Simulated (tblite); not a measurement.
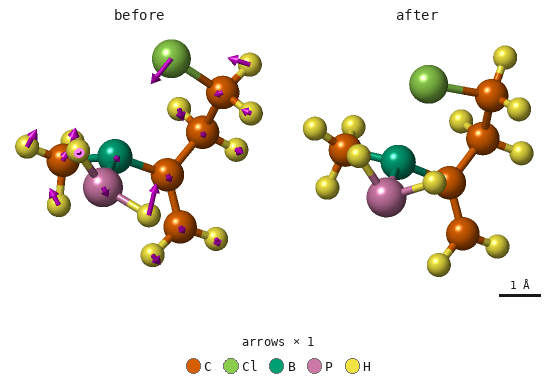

The structure of C$_{5}$H$_{11}$BClP before (left) and after (right) a relaxation, at one scale. The purple arrows give the displacements, at their true length.

The picture is a ball-and-stick view, seen from a free direction.

Level of theory: tblite 0.8.0, GFN2-xTB geometry optimisation, gas phase. 

Q: Describe what moved and what it gained.

A: The largest move after the best rigid fit is that of an H atom, 0.84 Å. Largest moves by element: H 0.84 Å, Cl 0.82 Å, C 0.30 Å, P 0.29 Å, B 0.20 Å. Some distances before and after: B–Cl 2.872 → 2.138 Å, H–P 1.440 → 1.390 Å, C–H 1.136 → 1.089 Å, C–Cl 1.757 → 1.783 Å. Among the angles between lasting bonds that change: H–P–H 114.9° → 92.6°, B–P–H 113.5° → 97.4°, H–C–H 116.9° → 107.6°. The energy falls by 30.4 kcal/mol in 131 geometry steps. Cost: 1.2 s on 1 thread of Arm Neoverse V1, with other jobs on the host.
